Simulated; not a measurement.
# Lead, beta-Sn type under revPBE: from relaxation to bulk modulus, part 2 of 2

The plan for lead in the beta-Sn type structure: relax it, solve it on a dense k-mesh, then scale the cell to 7 volumes from 88 to 112 % of the relaxed one and try a fit of the equation of state. Spin polarisation is left out. The k-meshes are 11×11×7 for the relaxation; 19×19×15 for the dense run; 13×13×10 for the volumes.

DFT, revPBE, plane waves (420 eV) with PAW, scalar-relativistic.

### 3 The energy on a finer k-mesh

input.yaml

```yaml
crystal:
  lattice:
    - [-4.1080782517, 3.8186840598, 1.7141022754]
    - [3.8186840598, -4.1080782517, 1.7141022754]
    - [2.6826226626, 2.6826226626, -2.2441282678]
  atoms:
    - { symbol: Pb, position: [0.9903484857, 0.0096515143, 0.0] }
    - { symbol: Pb, position: [0.7596515143, 0.2403484857, 0.5] }
hamiltonian:
  xc: revpbe
  pseudopotentials:
    kind: paw
    paw:
      Pb: "pseudopotentials/Pb.paw"
basis:
  ecutwfc: 420
  fft_grid_basis: typed
kpoints:
  mp_grid: { grid: [19, 19, 15], shift: [0, 0, 0] }
magnetization:
  spin_polarized: false
scf:
  occupations: { method: fermi_dirac, width: 0.1 }
output:
  write_density: true
  write_potential: true
  elf: true
  volumetric_format: npy
```

Run with:

```
$ dft run input.yaml --threads 2 --pin off --max-ram 5120MiB --backend cpu --events-out ev --progress --plain --runs-dir out
```

Output (excerpt; [...] marks lines left out):

```text
Warning: RAYON_NUM_THREADS=2 ignored (pool sized by the plan → 2); use --threads N
[...]
Pseudopotentials: kind: paw
Pseudopotential: Pb, paw, valence charge 14, recommended cutoff 420 eV (normal), <dir>
Functional definition: revPBE
[...]
Crystal: 2 atoms, lattice volume = 67.751 Å³
Basis set: ecut = 420 eV, 1313 PW (Γ)
Bands: 18, of which v1, the nominal top of the filled ones, is band 14 counted from 1 (13 counted from 0)
Symmetry: 4 space group operations
Space group: C2/c (ITA 15), of the structure as read, at distance tolerance 4.1e-5 Å
k-points: 1430 of 5415
[...]
SCF iter   1: F=—  HF=-23834.465823 eV  |F-HF|=—  |Δ(HF+E_count)|=         —  Δρ=1.59e-3  dr2=1.50e-3  ethr=1.77e-3  ⟨swp⟩=5.9  Hψ=122446  notcnv=0
[...]
SCF iter   6: F=-23834.463802 eV  HF=-23834.463802 eV  |F-HF|=4.61e-9  |Δ(HF+E_count)|=   4.45e-8  Δρ=4.40e-6  dr2=1.30e-8  ethr=2.20e-10  ⟨swp⟩=1.9  Hψ=82339  notcnv=0
[...]
SCF converged after 6 iterations
Free energy (F): -23834.463802 eV
[...]
E sigma→0 (E₀):  -23834.443931 eV
Entropy (-TS):   -0.039741 eV (-19.871 meV/atom)
Fermi energy:    9.456951 eV
[...]
--- Band table (eV; the first three rows and the last of 1430) ---
  k-point 0: bands = ["-7.7141", "-7.6785", "-7.6276", "-7.6115", "-7.5575", "-7.4777", "-7.4410", "-7.4296", "-7.4285", "-7.3409", "-1.6777", "1.9748", "6.0468", "12.0034", "14.1751", "14.8286", "15.3057", "15.9604"]
[...]
```

Run time: 38 s. Hardware: 2 threads of Arm Neoverse V2, shared host; peak memory 1.4 GiB.

The maps below are laid out on this run's own conventional cell (a, b, c = 3.453, 11.210, 3.586 Å).

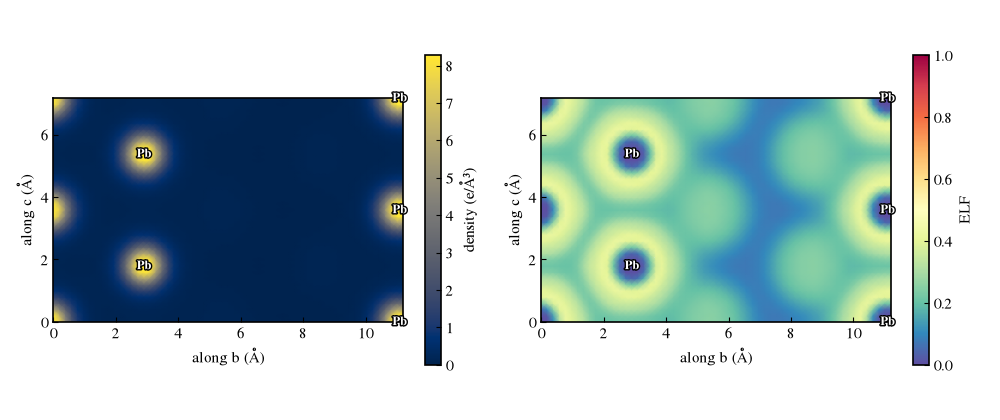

Density (left) and ELF (right) in a lattice plane of the grid's cell (edges 11.21 and 3.59 Å, at 0.000 of the third edge), which holds Pb. Only atoms in the plane are labelled; the density scale stops at 8.28 e/Å³. Both are smooth fields of the valence electrons: close to the nuclei they are not physical.

### 4 At 88 % of the relaxed volume

input.yaml

```yaml
crystal:
  lattice:
    - [-3.9367055419, 3.6593837264, 1.6425967359]
    - [3.6593837264, -3.9367055419, 1.6425967359]
    - [2.570714299, 2.570714299, -2.1505121489]
  atoms:
    - { symbol: Pb, position: [0.9903484857, 0.0096515143, 0.0] }
    - { symbol: Pb, position: [0.7596515143, 0.2403484857, 0.5] }
hamiltonian:
  xc: revpbe
  pseudopotentials:
    kind: paw
    paw:
      Pb: "pseudopotentials/Pb.paw"
basis:
  ecutwfc: 420
  fft_grid_basis: typed
kpoints:
  mp_grid: { grid: [13, 13, 10], shift: [0, 0, 0] }
magnetization:
  spin_polarized: false
scf:
  occupations: { method: fermi_dirac, width: 0.1 }
  lower_state_search: "off"
output:
  stress: true
```

Run with:

```
$ dft run input.yaml --threads 2 --pin off --max-ram 5120MiB --backend cpu --events-out ev --progress --plain --runs-dir out
```

Output (excerpt; [...] marks lines left out):

```text
Warning: RAYON_NUM_THREADS=2 ignored (pool sized by the plan → 2); use --threads N
[...]
[... 3 set-up lines as earlier in the session ...]
[...]
Crystal: 2 atoms, lattice volume = 59.621 Å³
Basis set: ecut = 420 eV, 1181 PW (Γ)
Bands: 18, of which v1, the nominal top of the filled ones, is band 14 counted from 1 (13 counted from 0)
[... 1 set-up line as earlier in the session ...]
Space group: C2/c (ITA 15), of the structure as read, at distance tolerance 3.9e-5 Å
k-points: 462 of 1690
[...]
SCF iter   1: F=—  HF=-23834.332958 eV  |F-HF|=—  |Δ(HF+E_count)|=         —  Δρ=1.75e-3  dr2=1.50e-3  ethr=1.77e-3  ⟨swp⟩=6.0  Hψ=40682  notcnv=0
[...]
SCF iter   6: F=-23834.330888 eV  HF=-23834.330888 eV  |F-HF|=6.40e-10  |Δ(HF+E_count)|=   5.19e-8  Δρ=3.80e-6  dr2=1.57e-8  ethr=3.02e-10  ⟨swp⟩=2.7  Hψ=27411  notcnv=0
[...]
SCF converged after 6 iterations
Free energy (F): -23834.330888 eV
[...]
E sigma→0 (E₀):  -23834.312607 eV
Entropy (-TS):   -0.036561 eV (-18.281 meV/atom)
Fermi energy:    11.269642 eV
[...]
--- Stress (GPa, compression-positive) ---
        5.756398      -0.374074       0.026618
       -0.374074       5.756398       0.026618
        0.026618       0.026618       6.226738
  P = ⅓ Tr σ = 5.9132 GPa (59.132 kbar)
```

Run time: 9.8 s. Hardware: 2 threads of Arm Neoverse V2, shared host; peak memory 0.63 GiB.

### 5 At 92 % of the relaxed volume

Edit input.yaml of step 4 so:

```diff
@@ -2,5 +2,5 @@
   lattice:
-    - [-3.9367055419, 3.6593837264, 1.6425967359]
-    - [3.6593837264, -3.9367055419, 1.6425967359]
-    - [2.570714299, 2.570714299, -2.1505121489]
+    - [-3.9954710048, 3.7140094475, 1.6671167201]
+    - [3.7140094475, -3.9954710048, 1.6671167201]
+    - [2.6090888266, 2.6090888266, -2.1826140779]
   atoms:
@@ -26 +26,5 @@
   stress: true
+  write_density: true
+  write_potential: true
+  elf: true
+  volumetric_format: npy
```

Run with:

```
$ dft run input.yaml --threads 2 --pin off --max-ram 5120MiB --backend cpu --events-out ev --progress --plain --runs-dir out
```

Output (excerpt; [...] marks lines left out):

```text
Warning: RAYON_NUM_THREADS=2 ignored (pool sized by the plan → 2); use --threads N
[...]
[... 3 set-up lines as earlier in the session ...]
[...]
Crystal: 2 atoms, lattice volume = 62.331 Å³
Basis set: ecut = 420 eV, 1233 PW (Γ)
Bands: 18, of which v1, the nominal top of the filled ones, is band 14 counted from 1 (13 counted from 0)
[... 1 set-up line as earlier in the session ...]
Space group: C2/c (ITA 15), of the structure as read, at distance tolerance 4.0e-5 Å
k-points: 462 of 1690
[...]
SCF iter   1: F=—  HF=-23834.411429 eV  |F-HF|=—  |Δ(HF+E_count)|=         —  Δρ=1.66e-3  dr2=1.42e-3  ethr=1.77e-3  ⟨swp⟩=6.0  Hψ=40193  notcnv=0
[...]
SCF iter   6: F=-23834.409282 eV  HF=-23834.409282 eV  |F-HF|=7.39e-10  |Δ(HF+E_count)|=   5.25e-8  Δρ=3.74e-6  dr2=8.30e-9  ethr=1.78e-10  ⟨swp⟩=7.0  Hψ=54097  notcnv=0
[...]
SCF converged after 6 iterations
Free energy (F): -23834.409282 eV
[...]
E sigma→0 (E₀):  -23834.390268 eV
Entropy (-TS):   -0.038030 eV (-19.015 meV/atom)
Fermi energy:    10.607442 eV
[...]
--- Stress (GPa, compression-positive) ---
        3.296173      -0.249951      -0.035228
       -0.249951       3.296173      -0.035228
       -0.035228      -0.035228       3.767950
  P = ⅓ Tr σ = 3.4534 GPa (34.534 kbar)
--- Band table (eV; the first three rows and the last of 462) ---
  k-point 0: bands = ["-6.6435", "-6.5944", "-6.5318", "-6.5226", "-6.4420", "-6.3396", "-6.2910", "-6.2783", "-6.2748", "-6.1668", "-1.0492", "3.1370", "6.8426", "13.3253", "15.6756", "16.4264", "16.8782", "17.7149"]
[...]
```

Run time: 15 s. Hardware: 2 threads of Arm Neoverse V2, shared host; peak memory 0.66 GiB.

### 6 At 96 % of the relaxed volume

Edit input.yaml of step 5 so:

```diff
@@ -2,5 +2,5 @@
   lattice:
-    - [-3.9954710048, 3.7140094475, 1.6671167201]
-    - [3.7140094475, -3.9954710048, 1.6671167201]
-    - [2.6090888266, 2.6090888266, -2.1826140779]
+    - [-4.0525568746, 3.7670738946, 1.6909358913]
+    - [3.7670738946, -4.0525568746, 1.6909358913]
+    - [2.6463665606, 2.6463665606, -2.2137984922]
   atoms:
@@ -26,5 +26 @@
   stress: true
-  write_density: true
-  write_potential: true
-  elf: true
-  volumetric_format: npy
```

Run with:

```
$ dft run input.yaml --threads 2 --pin off --max-ram 5120MiB --backend cpu --events-out ev --progress --plain --runs-dir out
```

Output (excerpt; [...] marks lines left out):

```text
Warning: RAYON_NUM_THREADS=2 ignored (pool sized by the plan → 2); use --threads N
[...]
[... 3 set-up lines as earlier in the session ...]
[...]
Crystal: 2 atoms, lattice volume = 65.041 Å³
Basis set: ecut = 420 eV, 1263 PW (Γ)
Bands: 18, of which v1, the nominal top of the filled ones, is band 14 counted from 1 (13 counted from 0)
[... 2 set-up lines as earlier in the session ...]
k-points: 462 of 1690
[...]
SCF iter   1: F=—  HF=-23834.452693 eV  |F-HF|=—  |Δ(HF+E_count)|=         —  Δρ=1.61e-3  dr2=1.42e-3  ethr=1.77e-3  ⟨swp⟩=6.0  Hψ=39825  notcnv=0
[...]
SCF iter   6: F=-23834.450632 eV  HF=-23834.450632 eV  |F-HF|=8.16e-9  |Δ(HF+E_count)|=   4.41e-8  Δρ=4.77e-6  dr2=1.77e-8  ethr=3.16e-10  ⟨swp⟩=3.0  Hψ=31063  notcnv=0
[...]
SCF converged after 6 iterations
Free energy (F): -23834.450632 eV
[...]
E sigma→0 (E₀):  -23834.430876 eV
Entropy (-TS):   -0.039512 eV (-19.756 meV/atom)
Fermi energy:    10.002911 eV
[...]
--- Stress (GPa, compression-positive) ---
        1.352483      -0.147710      -0.080853
       -0.147710       1.352483      -0.080853
       -0.080853      -0.080853       1.829143
  P = ⅓ Tr σ = 1.5114 GPa (15.114 kbar)
```

Wall time 11 s (2 threads of Arm Neoverse V2, shared host); peak memory 0.66 GiB.

### 7 At 100 % of the relaxed volume

Edit input.yaml of step 6 so:

```diff
@@ -2,5 +2,5 @@
   lattice:
-    - [-4.0525568746, 3.7670738946, 1.6909358913]
-    - [3.7670738946, -4.0525568746, 1.6909358913]
-    - [2.6463665606, 2.6463665606, -2.2137984922]
+    - [-4.1080782517, 3.8186840598, 1.7141022754]
+    - [3.8186840598, -4.1080782517, 1.7141022754]
+    - [2.6826226626, 2.6826226626, -2.2441282678]
   atoms:
@@ -26 +26,5 @@
   stress: true
+  write_density: true
+  write_potential: true
+  elf: true
+  volumetric_format: npy
```

Run with:

```
$ dft run input.yaml --threads 2 --pin off --max-ram 5120MiB --backend cpu --events-out ev --progress --plain --runs-dir out
```

Output (excerpt; [...] marks lines left out):

```text
Warning: RAYON_NUM_THREADS=2 ignored (pool sized by the plan → 2); use --threads N
[...]
[... 3 set-up lines as earlier in the session ...]
[...]
Crystal: 2 atoms, lattice volume = 67.751 Å³
Basis set: ecut = 420 eV, 1313 PW (Γ)
Bands: 18, of which v1, the nominal top of the filled ones, is band 14 counted from 1 (13 counted from 0)
[... 2 set-up lines as earlier in the session ...]
k-points: 462 of 1690
[...]
SCF iter   1: F=—  HF=-23834.464704 eV  |F-HF|=—  |Δ(HF+E_count)|=         —  Δρ=1.61e-3  dr2=1.51e-3  ethr=1.77e-3  ⟨swp⟩=6.0  Hψ=39580  notcnv=0
[...]
SCF iter   6: F=-23834.462696 eV  HF=-23834.462696 eV  |F-HF|=1.38e-8  |Δ(HF+E_count)|=   4.25e-8  Δρ=5.58e-6  dr2=2.77e-8  ethr=3.57e-10  ⟨swp⟩=9.2  Hψ=54407  notcnv=0
[...]
SCF converged after 6 iterations
Free energy (F): -23834.462696 eV
[...]
E sigma→0 (E₀):  -23834.442182 eV
Entropy (-TS):   -0.041027 eV (-20.514 meV/atom)
Fermi energy:    9.448651 eV
[...]
--- Stress (GPa, compression-positive) ---
       -0.187699      -0.065513      -0.113537
       -0.065513      -0.187699      -0.113537
       -0.113537      -0.113537       0.297958
  P = ⅓ Tr σ = -0.0258 GPa (-0.258 kbar)
--- Band table (eV; the first three rows and the last of 462) ---
  k-point 0: bands = ["-7.7150", "-7.6785", "-7.6290", "-7.6121", "-7.5589", "-7.4778", "-7.4418", "-7.4297", "-7.4293", "-7.3423", "-1.6781", "1.9745", "6.0464", "12.0027", "14.1752", "14.8288", "15.3054", "15.9595"]
[...]
```

Wall time 16 s (2 threads of Arm Neoverse V2, shared host); peak memory 0.66 GiB.

### 8 At 104 % of the relaxed volume

Edit input.yaml of step 7 so:

```diff
@@ -2,5 +2,5 @@
   lattice:
-    - [-4.1080782517, 3.8186840598, 1.7141022754]
-    - [3.8186840598, -4.1080782517, 1.7141022754]
-    - [2.6826226626, 2.6826226626, -2.2441282678]
+    - [-4.1621381123, 3.8689356654, 1.7366588395]
+    - [3.8689356654, -4.1621381123, 1.7366588395]
+    - [2.7179243776, 2.7179243776, -2.2736596579]
   atoms:
```

Run with:

```
$ dft run input.yaml --threads 2 --pin off --max-ram 5120MiB --backend cpu --events-out ev --progress --plain --runs-dir out
```

Output (excerpt; [...] marks lines left out):

```text
Warning: RAYON_NUM_THREADS=2 ignored (pool sized by the plan → 2); use --threads N
[...]
[... 3 set-up lines as earlier in the session ...]
[...]
Crystal: 2 atoms, lattice volume = 70.461 Å³
Basis set: ecut = 420 eV, 1371 PW (Γ)
Bands: 18, of which v1, the nominal top of the filled ones, is band 14 counted from 1 (13 counted from 0)
[... 2 set-up lines as earlier in the session ...]
k-points: 462 of 1690
[...]
SCF iter   1: F=—  HF=-23834.453543 eV  |F-HF|=—  |Δ(HF+E_count)|=         —  Δρ=1.60e-3  dr2=1.61e-3  ethr=1.77e-3  ⟨swp⟩=6.0  Hψ=39367  notcnv=0
[...]
SCF iter   6: F=-23834.451560 eV  HF=-23834.451560 eV  |F-HF|=8.84e-9  |Δ(HF+E_count)|=   5.08e-8  Δρ=5.28e-6  dr2=2.36e-8  ethr=3.38e-10  ⟨swp⟩=7.0  Hψ=54989  notcnv=0
[...]
SCF converged after 6 iterations
Free energy (F): -23834.451560 eV
[...]
E sigma→0 (E₀):  -23834.430273 eV
Entropy (-TS):   -0.042573 eV (-21.287 meV/atom)
Fermi energy:    8.938424 eV
[...]
--- Stress (GPa, compression-positive) ---
       -1.409369      -0.000925      -0.136427
       -0.000925      -1.409369      -0.136427
       -0.136427      -0.136427      -0.913070
  P = ⅓ Tr σ = -1.2439 GPa (-12.439 kbar)
--- Band table (eV; the first three rows and the last of 462) ---
  k-point 0: bands = ["-8.1975", "-8.1658", "-8.1216", "-8.1025", "-8.0592", "-7.9868", "-7.9558", "-7.9448", "-7.9440", "-7.8662", "-1.9616", "1.4577", "5.6944", "11.4138", "13.5050", "14.1162", "14.6022", "15.1775"]
[...]
```

Wall time 17 s (2 threads of Arm Neoverse V2, shared host); peak memory 0.68 GiB.

### 9 At 108 % of the relaxed volume

Edit input.yaml of step 8 so:

```diff
@@ -2,5 +2,5 @@
   lattice:
-    - [-4.1621381123, 3.8689356654, 1.7366588395]
-    - [3.8689356654, -4.1621381123, 1.7366588395]
-    - [2.7179243776, 2.7179243776, -2.2736596579]
+    - [-4.2148289985, 3.9179147342, 1.7586441967]
+    - [3.9179147342, -4.2148289985, 1.7586441967]
+    - [2.7523321363, 2.7523321363, -2.3024432155]
   atoms:
```

Run with:

```
$ dft run input.yaml --threads 2 --pin off --max-ram 5120MiB --backend cpu --events-out ev --progress --plain --runs-dir out
```

Output (excerpt; [...] marks lines left out):

```text
Warning: RAYON_NUM_THREADS=2 ignored (pool sized by the plan → 2); use --threads N
[...]
[... 3 set-up lines as earlier in the session ...]
[...]
Crystal: 2 atoms, lattice volume = 73.171 Å³
Basis set: ecut = 420 eV, 1437 PW (Γ)
Bands: 18, of which v1, the nominal top of the filled ones, is band 14 counted from 1 (13 counted from 0)
[... 1 set-up line as earlier in the session ...]
Space group: C2/c (ITA 15), of the structure as read, at distance tolerance 4.2e-5 Å
k-points: 462 of 1690
[...]
SCF iter   1: F=—  HF=-23834.424019 eV  |F-HF|=—  |Δ(HF+E_count)|=         —  Δρ=1.59e-3  dr2=1.75e-3  ethr=1.77e-3  ⟨swp⟩=6.0  Hψ=39242  notcnv=0
[...]
SCF iter   6: F=-23834.422044 eV  HF=-23834.422044 eV  |F-HF|=6.55e-11  |Δ(HF+E_count)|=   7.00e-8  Δρ=4.56e-6  dr2=1.48e-8  ethr=2.62e-10  ⟨swp⟩=6.8  Hψ=54669  notcnv=0
[...]
SCF converged after 6 iterations
Free energy (F): -23834.422044 eV
[...]
E sigma→0 (E₀):  -23834.399979 eV
Entropy (-TS):   -0.044131 eV (-22.065 meV/atom)
Fermi energy:    8.467000 eV
[...]
--- Stress (GPa, compression-positive) ---
       -2.377601       0.049134      -0.152216
        0.049134      -2.377601      -0.152216
       -0.152216      -0.152216      -1.871949
  P = ⅓ Tr σ = -2.2091 GPa (-22.091 kbar)
--- Band table (eV; the first three rows and the last of 462) ---
  k-point 0: bands = ["-8.6492", "-8.6215", "-8.5818", "-8.5614", "-8.5262", "-8.4613", "-8.4347", "-8.4249", "-8.4231", "-8.3536", "-2.2275", "0.9775", "5.3685", "10.8664", "12.8808", "13.4532", "13.9461", "14.4506"]
[...]
```

Wall time 18 s (2 threads of Arm Neoverse V2, shared host); peak memory 0.7 GiB.

### 10 At 112 % of the relaxed volume

Edit input.yaml of step 9 so:

```diff
@@ -2,5 +2,5 @@
   lattice:
-    - [-4.2148289985, 3.9179147342, 1.7586441967]
-    - [3.9179147342, -4.2148289985, 1.7586441967]
-    - [2.7523321363, 2.7523321363, -2.3024432155]
+    - [-4.2662344184, 3.9656988915, 1.780093191]
+    - [3.9656988915, -4.2662344184, 1.780093191]
+    - [2.7859004707, 2.7859004707, -2.3305245589]
   atoms:
@@ -26,5 +26 @@
   stress: true
-  write_density: true
-  write_potential: true
-  elf: true
-  volumetric_format: npy
```

Run with:

```
$ dft run input.yaml --threads 2 --pin off --max-ram 5120MiB --backend cpu --events-out ev --progress --plain --runs-dir out
```

Output (excerpt; [...] marks lines left out):

```text
Warning: RAYON_NUM_THREADS=2 ignored (pool sized by the plan → 2); use --threads N
[...]
[... 3 set-up lines as earlier in the session ...]
[...]
Crystal: 2 atoms, lattice volume = 75.881 Å³
Basis set: ecut = 420 eV, 1489 PW (Γ)
Bands: 18, of which v1, the nominal top of the filled ones, is band 14 counted from 1 (13 counted from 0)
[... 2 set-up lines as earlier in the session ...]
k-points: 462 of 1690
[...]
SCF iter   1: F=—  HF=-23834.379925 eV  |F-HF|=—  |Δ(HF+E_count)|=         —  Δρ=1.59e-3  dr2=1.95e-3  ethr=1.77e-3  ⟨swp⟩=6.0  Hψ=39107  notcnv=0
[...]
SCF iter   6: F=-23834.377970 eV  HF=-23834.377970 eV  |F-HF|=6.70e-9  |Δ(HF+E_count)|=   9.51e-8  Δρ=4.81e-6  dr2=3.04e-8  ethr=3.57e-10  ⟨swp⟩=4.4  Hψ=26929  notcnv=0
[...]
SCF converged after 6 iterations
Free energy (F): -23834.377970 eV
[...]
E sigma→0 (E₀):  -23834.355135 eV
Entropy (-TS):   -0.045669 eV (-22.834 meV/atom)
Fermi energy:    8.029997 eV
[...]
--- Stress (GPa, compression-positive) ---
       -3.143312       0.087758      -0.162993
        0.087758      -3.143312      -0.162993
       -0.162993      -0.162993      -2.631535
  P = ⅓ Tr σ = -2.9727 GPa (-29.727 kbar)
```

Wall time 12 s (2 threads of Arm Neoverse V2, shared host); peak memory 0.72 GiB.

### 11 The equation of state

The cell was scaled evenly, with its shape and the fractional positions fixed.

```
V (Å³/atom)  E − E₀ (meV/atom)  P from the stress (GPa)  P from the fit (GPa)
     29.811               64.8                     5.91                  5.87
     31.166               26.0                     3.45                  3.41
     32.521                5.7                     1.51                  1.47
     33.876                0.0                    -0.03                 -0.07
     35.231                6.0                    -1.24                 -1.29
     36.586               21.1                    -2.21                 -2.25
     37.941               43.5                    -2.97                 -3.02
```

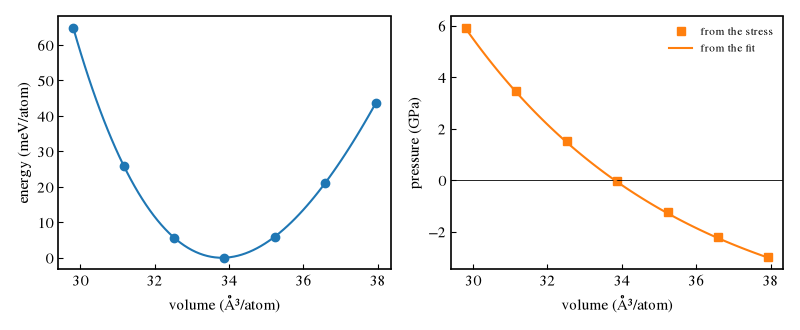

Energy and pressure against volume; the lines are the Birch-Murnaghan fit.

A third-order Birch-Murnaghan fit gives V₀ = 33.806 Å³/atom, B₀ = 34 GPa and B₀′ = 4.8; it misses no point by more than 0.01 meV/atom.

### 12 Results

What follows sums up all 2 parts.

```
                      quantity                                                value
space group (spins left aside)                                        C2/c (No. 15)
             conventional cell  a = 3.453 Å, b = 11.210 Å, c = 3.586 Å, β = 102.47°
                        volume                                       33.876 Å³/atom
             shortest distance                                              3.398 Å
               gap on the mesh                         none (levels filled in part)
               relative to fcc                                         +55 meV/atom
                   V₀, B₀, B₀′                          33.806 Å³/atom, 34 GPa, 4.8
```

In words: The relaxation enlarged the cell by 6.4 % in volume. What began as beta-Sn type has relaxed into C2/c. What follows belongs to that structure, not to the type named at the start. The mesh has less symmetry than the lattice, which may have let the distortion in. Against the reference form of lead (fcc, computed apart with the same settings) it stands 55 meV/atom higher. No gap shows: it is a metal or semimetal at this level. B₀ comes out at 34 GPa; letting shape and positions relax at each volume could only lower it.
